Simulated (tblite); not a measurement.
## Geometry relaxation, with input and output: C$_{6}$H$_{8}$F$_{2}$S (charge +1) (part 1 of 3)

C$_{6}$H$_{8}$F$_{2}$S, charge +1, multiplicity 2, computed with GFN2-xTB geometry optimisation, gas phase (tblite 0.8.0).

It belongs to a series of runs on one base structure; here: electron removed.

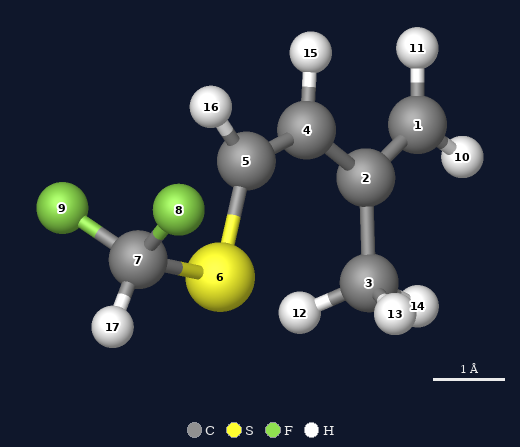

The starting structure (ball-and-stick view, seen at a tilt; atoms are numbered from 1 in the order of the input). Bond lengths as drawn: C–C 1.34 to 1.49 Å, C–F 1.36 Å, C–H 1.08 to 1.10 Å and C–S 1.73 to 1.80 Å.

Input
```
{"job": {"kind": "relax", "xc": "GFN2-xTB", "basis": "xTB"}, "charge": 1, "multiplicity": 2}
C     -1.065200     2.743800    -0.203800
C     -0.773300     1.444200    -0.311300
C     -1.517500     0.577100    -1.271100
C      0.291500     0.904200     0.533000
C      0.821400    -0.331300     0.687200
S      0.382300    -1.774600    -0.163400
C      1.534400    -2.950200     0.570900
F      2.823400    -2.554000     0.378300
F      1.359500    -3.020300     1.920000
H     -1.859800     3.191600    -0.806500
H     -0.564100     3.414300     0.479400
H     -2.064500    -0.224800    -0.754000
H     -0.861200     0.157200    -2.017900
H     -2.279900     1.154300    -1.823800
H      0.742600     1.656400     1.195800
H      1.622500    -0.427400     1.422600
H      1.400800    -3.948700     0.154800
```

The first line tells a small driver script what to run in tblite; the rest is the geometry in Å.

Run as:
```bash
OMP_NUM_THREADS=1 python <driver script> task.json out
```

The program's output
```
step      E/eV     max force
  0    -791.78308    2.177
  1    -791.88974    1.175
  2    -791.91880    0.332
  3    -791.92956    0.227
  4    -791.93610    0.216
  5    -791.94122    0.245
  6    -791.94523    0.180
  7    -791.94901    0.164
  8    -791.95160    0.124
  9    -791.95355    0.127
 10    -791.95568    0.135
 11    -791.95860    0.153
 12    -791.96229    0.178
 13    -791.96631    0.148
 14    -791.97013    0.134
 15    -791.97327    0.139
 16    -791.97524    0.092
 17    -791.97618    0.074
 18    -791.97666    0.051
 19    -791.97699    0.042
 20    -791.97726    0.039
 21    -791.97748    0.036
 22    -791.97769    0.047
 23    -791.97799    0.049
 24    -791.97841    0.056
 25    -791.97896    0.074
 26    -791.97951    0.070
 27    -791.98000    0.057
 28    -791.98039    0.047
 29    -791.98067    0.038
 30    -791.98086    0.029
 31    -791.98098    0.034
 32    -791.98106    0.029
 33    -791.98113    0.022
 34    -791.98119    0.021
 35    -791.98126    0.022
 36    -791.98134    0.028
 37    -791.98142    0.024
 38    -791.98148    0.019
 39    -791.98152    0.013
 40    -791.98155    0.012
 41    -791.98157    0.009
```

Trajectory as extended XYZ (Å, eV, eV/Å), 42 frames, from step=0 to step=41
```
17
Properties=species:S:1:pos:R:3:forces:R:3 step=0 energy=-791.78308
C    -1.0652    2.7438   -0.2038   -0.6180   1.5740  -0.0230
C    -0.7733    1.4442   -0.3113    0.8170  -2.0120   0.1590
C    -1.5175    0.5771   -1.2711   -0.7330   0.3110   0.0510
C     0.2915    0.9042    0.5330   -0.6280   1.3090  -0.0930
C     0.8214   -0.3313    0.6872    0.2120  -0.6870  -0.0590
S     0.3823   -1.7746   -0.1634   -0.4690   0.9200  -0.1780
C     1.5344   -2.9502    0.5709    1.3920  -0.3260   1.2730
F     2.8234   -2.5540    0.3783   -0.8760  -0.0960   0.0300
F     1.3595   -3.0203    1.9200   -0.0150   0.2050  -0.8110
H    -1.8598    3.1916   -0.8065    0.3370  -0.1610   0.2360
H    -0.5641    3.4143    0.4794    0.0190  -0.0590  -0.0360
H    -2.0645   -0.2248   -0.7540    0.3910   0.0790  -0.1100
H    -0.8612    0.1572   -2.0179    0.2770  -0.3370  -0.0380
H    -2.2799    1.1543   -1.8238    0.3650  -0.1110   0.3280
H     0.7426    1.6564    1.1958   -0.1960  -0.2020  -0.2890
H     1.6225   -0.4274    1.4226   -0.1900  -0.2010  -0.2350
H     1.4008   -3.9487    0.1548   -0.0840  -0.2060  -0.2040
17
Properties=species:S:1:pos:R:3:forces:R:3 step=1 energy=-791.88974
C    -1.0740    2.7663   -0.2042    0.2810  -1.1410  -0.0170
C    -0.7616    1.4155   -0.3091   -0.2350   0.8920   0.0850
C    -1.5280    0.5815   -1.2704    0.0540  -0.1940  -0.0840
C     0.2825    0.9229    0.5316    0.1430  -0.4100   0.1110
C     0.8245   -0.3411    0.6864   -0.3520   0.4550  -0.2530
S     0.3756   -1.7614   -0.1660   -0.2090   0.5540  -0.0400
C     1.5543   -2.9548    0.5891    0.4000  -0.4910   0.2720
F     2.8109   -2.5554    0.3787   -0.1530   0.0980  -0.0020
F     1.3593   -3.0174    1.9084   -0.0360   0.1600  -0.0690
H    -1.8550    3.1893   -0.8031   -0.1280   0.1180  -0.1060
H    -0.5638    3.4135    0.4789    0.1220   0.1660   0.1350
H    -2.0589   -0.2236   -0.7556    0.2220  -0.0610  -0.0510
H    -0.8573    0.1524   -2.0185    0.0010  -0.1900   0.1590
H    -2.2747    1.1528   -1.8191    0.0770   0.1410   0.1560
H     0.7398    1.6535    1.1917   -0.0910   0.0940  -0.0950
H     1.6198   -0.4303    1.4193   -0.0650  -0.1930  -0.1160
H     1.3996   -3.9516    0.1518   -0.0300   0.0040  -0.0820
17
Properties=species:S:1:pos:R:3:forces:R:3 step=2 energy=-791.91880
C    -1.0719    2.7556   -0.2044    0.0840  -0.1720   0.0810
C    -0.7628    1.4222   -0.3077   -0.1140   0.0940  -0.0330
C    -1.5289    0.5798   -1.2713    0.1930  -0.0720   0.0070
C     0.2829    0.9207    0.5328   -0.0160  -0.0760   0.0370
C     0.8206   -0.3369    0.6831   -0.1150   0.2380  -0.0760
S     0.3721   -1.7526   -0.1669   -0.1430   0.2950  -0.0540
C     1.5621   -2.9616    0.5951    0.0610  -0.3000  -0.0020
F     2.8071   -2.5544    0.3787    0.0620   0.1290  -0.0120
F     1.3588   -3.0150    1.9059   -0.0360   0.1190   0.1380
H    -1.8559    3.1904   -0.8039    0.0330   0.0020   0.0110
H    -0.5623    3.4154    0.4805    0.0080  -0.0180  -0.0260
H    -2.0553   -0.2242   -0.7565    0.1630  -0.1080  -0.0050
H    -0.8567    0.1494   -2.0166    0.0070  -0.1680   0.1400
H    -2.2729    1.1543   -1.8165    0.0330   0.1380   0.1090
H     0.7383    1.6542    1.1899   -0.0670   0.0980  -0.0650
H     1.6186   -0.4331    1.4174   -0.1340  -0.1610  -0.1750
H     1.3991   -3.9520    0.1504   -0.0190  -0.0360  -0.0750
17
Properties=species:S:1:pos:R:3:forces:R:3 step=3 energy=-791.92956
C    -1.0704    2.7516   -0.2029   -0.0450   0.1200   0.0370
C    -0.7645    1.4234   -0.3079    0.0050  -0.1310  -0.0010
C    -1.5259    0.5783   -1.2713    0.0790  -0.0030   0.0240
C     0.2820    0.9200    0.5337   -0.1120   0.1690  -0.0070
C     0.8177   -0.3320    0.6809    0.0000   0.0300  -0.0120
S     0.3680   -1.7439   -0.1683   -0.0720   0.0690  -0.0530
C     1.5664   -2.9693    0.5976   -0.0590   0.0130  -0.0310
F     2.8067   -2.5517    0.3785    0.0450   0.0790   0.0000
F     1.3580   -3.0119    1.9073   -0.0130   0.0750   0.0940
H    -1.8551    3.1905   -0.8036    0.0900  -0.0360   0.0550
H    -0.5618    3.4153    0.4802    0.0030  -0.0500  -0.0330
H    -2.0509   -0.2264   -0.7569    0.1370  -0.1070   0.0090
H    -0.8561    0.1450   -2.0134    0.0550  -0.1660   0.0770
H    -2.2715    1.1572   -1.8134    0.0710   0.0740   0.1110
H     0.7364    1.6561    1.1880   -0.0570   0.1010  -0.0440
H     1.6154   -0.4371    1.4132   -0.1130  -0.1280  -0.1500
H     1.3985   -3.9530    0.1484   -0.0140  -0.1100  -0.0770
17
Properties=species:S:1:pos:R:3:forces:R:3 step=4 energy=-791.93610
C    -1.0702    2.7498   -0.2015   -0.0630   0.1890   0.0250
C    -0.7653    1.4228   -0.3077    0.0160  -0.1360  -0.0050
C    -1.5232    0.5772   -1.2710    0.0350  -0.0070   0.0380
C     0.2793    0.9229    0.5342   -0.0590   0.1380   0.0090
C     0.8156   -0.3283    0.6789   -0.0260  -0.0050  -0.0310
S     0.3638   -1.7367   -0.1703   -0.0120  -0.0880  -0.0410
C     1.5688   -2.9738    0.5995   -0.1350   0.1530  -0.0710
F     2.8066   -2.5486    0.3785    0.0010   0.0330   0.0130
F     1.3572   -3.0084    1.9093    0.0040   0.0430   0.0240
H    -1.8530    3.1900   -0.8025    0.0660  -0.0260   0.0410
H    -0.5611    3.4147    0.4798    0.0060  -0.0560  -0.0240
H    -2.0452   -0.2298   -0.7570    0.1060  -0.0940   0.0190
H    -0.8546    0.1388   -2.0100    0.0700  -0.1360   0.0410
H    -2.2690    1.1604   -1.8091    0.0770   0.0290   0.0890
H     0.7340    1.6593    1.1858   -0.0400   0.1220  -0.0110
H     1.6114   -0.4422    1.4077   -0.0490  -0.0930  -0.0830
H     1.3978   -3.9560    0.1455    0.0040  -0.0660  -0.0310
17
Properties=species:S:1:pos:R:3:forces:R:3 step=5 energy=-791.94122
C    -1.0707    2.7500   -0.1999   -0.0400   0.0800  -0.0030
C    -0.7664    1.4215   -0.3075    0.0190  -0.0200   0.0200
C    -1.5202    0.5756   -1.2701    0.0110  -0.0340   0.0300
C     0.2767    0.9266    0.5351   -0.0130   0.1020   0.0160
C     0.8123   -0.3244    0.6760   -0.0210  -0.0650  -0.0290
S     0.3601   -1.7321   -0.1727    0.0170  -0.1650  -0.0340
C     1.5685   -2.9751    0.5998   -0.1410   0.1840  -0.0800
F     2.8061   -2.5454    0.3787   -0.0640  -0.0040   0.0170
F     1.3567   -3.0045    1.9110    0.0090   0.0200  -0.0640
H    -1.8504    3.1894   -0.8011    0.0050   0.0120   0.0000
H    -0.5602    3.4134    0.4793    0.0250  -0.0270   0.0130
H    -2.0382   -0.2345   -0.7568    0.0710  -0.0750   0.0280
H    -0.8519    0.1309   -2.0062    0.0650  -0.0880   0.0240
H    -2.2653    1.1637   -1.8037    0.0720  -0.0180   0.0560
H     0.7312    1.6646    1.1837   -0.0250   0.1200   0.0140
H     1.6073   -0.4485    1.4018   -0.0110  -0.0520  -0.0380
H     1.3973   -3.9593    0.1427    0.0200   0.0300   0.0300
17
Properties=species:S:1:pos:R:3:forces:R:3 step=6 energy=-791.94523
C    -1.0714    2.7504   -0.1987   -0.0180   0.0140  -0.0180
C    -0.7671    1.4212   -0.3070    0.0150   0.0380   0.0230
C    -1.5172    0.5735   -1.2689    0.0150  -0.0530   0.0310
C     0.2746    0.9310    0.5362    0.0580  -0.0160   0.0300
C     0.8093   -0.3222    0.6731   -0.0500  -0.0470  -0.0410
S     0.3573   -1.7313   -0.1753    0.0150  -0.1480  -0.0290
C     1.5656   -2.9733    0.5984   -0.0990   0.1370  -0.0630
F     2.8045   -2.5428    0.3792   -0.1010  -0.0150   0.0040
F     1.3563   -3.0010    1.9113   -0.0060   0.0120  -0.1140
H    -1.8486    3.1894   -0.8002   -0.0430   0.0440  -0.0310
H    -0.5589    3.4120    0.4792    0.0320  -0.0050   0.0340
H    -2.0312   -0.2397   -0.7561    0.0420  -0.0510   0.0350
H    -0.8487    0.1230   -2.0025    0.0520  -0.0370   0.0210
H    -2.2610    1.1661   -1.7983    0.0580  -0.0590   0.0210
H     0.7285    1.6712    1.1824   -0.0110   0.0970   0.0290
H     1.6037   -0.4545    1.3961    0.0190  -0.0200  -0.0020
H     1.3974   -3.9610    0.1411    0.0230   0.1080   0.0690
17
Properties=species:S:1:pos:R:3:forces:R:3 step=7 energy=-791.94901
C    -1.0725    2.7516   -0.1978    0.0130  -0.0670  -0.0280
C    -0.7676    1.4213   -0.3062    0.0220   0.0830   0.0330
C    -1.5136    0.5704   -1.2670    0.0280  -0.0600   0.0330
C     0.2738    0.9346    0.5379    0.0770  -0.0570   0.0250
C     0.8053   -0.3209    0.6696   -0.0240  -0.0640  -0.0190
S     0.3549   -1.7335   -0.1784   -0.0180  -0.0610  -0.0320
C     1.5605   -2.9688    0.5954   -0.0300   0.0520  -0.0290
F     2.8013   -2.5405    0.3796   -0.0940   0.0040  -0.0250
F     1.3558   -2.9973    1.9096   -0.0400   0.0140  -0.1100
H    -1.8476    3.1902   -0.7999   -0.0740   0.0670  -0.0480
H    -0.5571    3.4104    0.4798    0.0270   0.0140   0.0420
H    -2.0237   -0.2459   -0.7547    0.0160  -0.0270   0.0420
H    -0.8446    0.1147   -1.9984    0.0370   0.0130   0.0240
H    -2.2559    1.1672   -1.7928    0.0360  -0.0980  -0.0150
H     0.7257    1.6795    1.1818   -0.0020   0.0340   0.0250
H     1.6006   -0.4607    1.3906    0.0170   0.0090   0.0050
H     1.3979   -3.9603    0.1410    0.0090   0.1450   0.0760
17
Properties=species:S:1:pos:R:3:forces:R:3 step=8 energy=-791.95160
C    -1.0732    2.7521   -0.1977    0.0140  -0.0490  -0.0280
C    -0.7673    1.4221   -0.3050    0.0260   0.0480   0.0230
C    -1.5105    0.5673   -1.2649    0.0410  -0.0460   0.0400
C     0.2744    0.9366    0.5394    0.0740  -0.0920   0.0150
C     0.8026   -0.3217    0.6672   -0.0190  -0.0270  -0.0090
S     0.3529   -1.7365   -0.1812   -0.0540   0.0330  -0.0360
C     1.5560   -2.9643    0.5925    0.0200  -0.0060   0.0000
F     2.7977   -2.5387    0.3793   -0.0510   0.0390  -0.0520
F     1.3545   -2.9946    1.9066   -0.0710   0.0240  -0.0580
H    -1.8482    3.1919   -0.8005   -0.0550   0.0550  -0.0310
H    -0.5555    3.4094    0.4808    0.0060   0.0110   0.0240
H    -2.0184   -0.2506   -0.7527    0.0050  -0.0100   0.0470
H    -0.8410    0.1094   -1.9952    0.0330   0.0380   0.0280
H    -2.2517    1.1659   -1.7895    0.0190  -0.1170  -0.0350
H     0.7238    1.6857    1.1818    0.0090  -0.0250   0.0190
H     1.5987   -0.4647    1.3869    0.0170   0.0150   0.0090
H     1.3983   -3.9573    0.1424   -0.0140   0.1100   0.0440
17
Properties=species:S:1:pos:R:3:forces:R:3 step=9 energy=-791.95355
C    -1.0738    2.7526   -0.1982    0.0160  -0.0270  -0.0190
C    -0.7663    1.4228   -0.3038    0.0250   0.0150   0.0130
C    -1.5076    0.5644   -1.2626    0.0420  -0.0270   0.0390
C     0.2761    0.9366    0.5406    0.0300  -0.0430  -0.0030
C     0.8006   -0.3232    0.6656    0.0120  -0.0210   0.0140
S     0.3507   -1.7384   -0.1838   -0.0730   0.0900  -0.0370
C     1.5528   -2.9606    0.5903    0.0330  -0.0190   0.0130
F     2.7943   -2.5367    0.3781   -0.0020   0.0700  -0.0650
F     1.3523   -2.9923    1.9035   -0.0870   0.0370   0.0040
H    -1.8495    3.1941   -0.8013   -0.0190   0.0290  -0.0040
H    -0.5544    3.4087    0.4818   -0.0170   0.0020  -0.0020
H    -2.0148   -0.2540   -0.7504    0.0050  -0.0020   0.0500
H    -0.8378    0.1066   -1.9926    0.0360   0.0410   0.0300
H    -2.2484    1.1624   -1.7880    0.0070  -0.1200  -0.0410
H     0.7227    1.6894    1.1824    0.0190  -0.0760   0.0100
H     1.5978   -0.4670    1.3846    0.0070   0.0100   0.0000
H     1.3984   -3.9532    0.1442   -0.0350   0.0400  -0.0020
17
Properties=species:S:1:pos:R:3:forces:R:3 step=10 energy=-791.95568
C    -1.0741    2.7528   -0.1991    0.0070   0.0240  -0.0080
C    -0.7647    1.4237   -0.3023    0.0160  -0.0350  -0.0070
C    -1.5040    0.5609   -1.2594    0.0320  -0.0080   0.0310
C     0.2783    0.9362    0.5417   -0.0140  -0.0030  -0.0180
C     0.7990   -0.3254    0.6642    0.0230   0.0150   0.0220
S     0.3469   -1.7388   -0.1873   -0.0680   0.1130  -0.0270
C     1.5502   -2.9569    0.5882    0.0180  -0.0030   0.0110
F     2.7907   -2.5332    0.3755    0.0320   0.0910  -0.0630
F     1.3482   -2.9892    1.9004   -0.0850   0.0510   0.0530
H    -1.8511    3.1968   -0.8022    0.0310  -0.0100   0.0300
H    -0.5537    3.4080    0.4827   -0.0390  -0.0090  -0.0290
H    -2.0109   -0.2576   -0.7469    0.0120   0.0040   0.0520
H    -0.8336    0.1044   -1.9893    0.0470   0.0320   0.0300
H    -2.2449    1.1564   -1.7872   -0.0050  -0.1120  -0.0400
H     0.7221    1.6915    1.1831    0.0360  -0.1090   0.0110
H     1.5970   -0.4692    1.3822    0.0060  -0.0020   0.0000
H     1.3977   -3.9483    0.1459   -0.0490  -0.0400  -0.0500
17
Properties=species:S:1:pos:R:3:forces:R:3 step=11 energy=-791.95860
C    -1.0744    2.7532   -0.2006    0.0030   0.0550   0.0090
C    -0.7622    1.4245   -0.3003   -0.0050  -0.0660  -0.0270
C    -1.4983    0.5557   -1.2543    0.0090   0.0070   0.0080
C     0.2812    0.9354    0.5431   -0.0690   0.0670  -0.0300
C     0.7967   -0.3277    0.6624    0.0440   0.0390   0.0320
S     0.3402   -1.7368   -0.1928   -0.0350   0.0990  -0.0020
C     1.5469   -2.9518    0.5857   -0.0210   0.0240  -0.0070
F     2.7859   -2.5265    0.3706    0.0400   0.0990  -0.0410
F     1.3407   -2.9836    1.8967   -0.0620   0.0690   0.0770
H    -1.8527    3.2004   -0.8028    0.0780  -0.0550   0.0590
H    -0.5533    3.4069    0.4836   -0.0550  -0.0110  -0.0510
H    -2.0048   -0.2628   -0.7410    0.0240   0.0090   0.0530
H    -0.8267    0.1017   -1.9839    0.0620   0.0120   0.0290
H    -2.2398    1.1456   -1.7867   -0.0220  -0.0920  -0.0360
H     0.7218    1.6927    1.1844    0.0590  -0.1310   0.0180
H     1.5961   -0.4726    1.3788    0.0030  -0.0150   0.0000
H     1.3957   -3.9423    0.1472   -0.0540  -0.1100  -0.0910
17
Properties=species:S:1:pos:R:3:forces:R:3 step=12 energy=-791.96229
C    -1.0743    2.7535   -0.2023   -0.0020   0.0700   0.0250
C    -0.7594    1.4253   -0.2981   -0.0320  -0.0790  -0.0450
C    -1.4905    0.5485   -1.2475   -0.0220   0.0140  -0.0270
C     0.2838    0.9354    0.5445   -0.0970   0.0980  -0.0290
C     0.7942   -0.3297    0.6602    0.0440   0.0750   0.0270
S     0.3305   -1.7321   -0.2001    0.0210   0.0530   0.0340
C     1.5422   -2.9448    0.5823   -0.0700   0.0410  -0.0340
F     2.7797   -2.5156    0.3636    0.0040   0.0820   0.0010
F     1.3297   -2.9745    1.8927   -0.0170   0.0840   0.0540
H    -1.8535    3.2043   -0.8028    0.1060  -0.0950   0.0690
H    -0.5537    3.4055    0.4840   -0.0540   0.0000  -0.0560
H    -1.9958   -0.2696   -0.7320    0.0390   0.0120   0.0500
H    -0.8160    0.0980   -1.9759    0.0750  -0.0140   0.0270
H    -2.2333    1.1297   -1.7866   -0.0450  -0.0600  -0.0320
H     0.7226    1.6920    1.1864    0.0860  -0.1240   0.0370
H     1.5948   -0.4778    1.3741    0.0070  -0.0240   0.0080
H     1.3921   -3.9360    0.1474   -0.0440  -0.1340  -0.1080
17
Properties=species:S:1:pos:R:3:forces:R:3 step=13 energy=-791.96631
C    -1.0740    2.7539   -0.2037    0.0030   0.0350   0.0360
C    -0.7570    1.4257   -0.2963   -0.0540  -0.0490  -0.0450
C    -1.4820    0.5403   -1.2405   -0.0460   0.0100  -0.0630
C     0.2854    0.9364    0.5458   -0.0910   0.0990  -0.0120
C     0.7916   -0.3300    0.6580    0.0400   0.0790   0.0150
S     0.3199   -1.7254   -0.2077    0.0750  -0.0040   0.0640
C     1.5359   -2.9368    0.5780   -0.1050   0.0360  -0.0580
F     2.7721   -2.5017    0.3557   -0.0600   0.0420   0.0450
F     1.3170   -2.9624    1.8887    0.0350   0.0860  -0.0080
H    -1.8528    3.2071   -0.8017    0.0900  -0.1090   0.0450
H    -0.5548    3.4042    0.4837   -0.0320   0.0250  -0.0360
H    -1.9847   -0.2772   -0.7209    0.0520   0.0130   0.0400
H    -0.8024    0.0933   -1.9661    0.0770  -0.0390   0.0250
H    -2.2268    1.1105   -1.7869   -0.0680  -0.0240  -0.0310
H     0.7251    1.6891    1.1895    0.1000  -0.0880   0.0550
H     1.5934   -0.4842    1.3688    0.0070  -0.0170   0.0150
H     1.3873   -3.9309    0.1457   -0.0230  -0.0940  -0.0890
```

Cost: the GFN2-xTB geometry optimisation behind this (17 atoms in its input) needed 0.31 s on one thread of Arm Neoverse V1, with a peak memory of 0.18 GiB. The host was shared with other jobs.
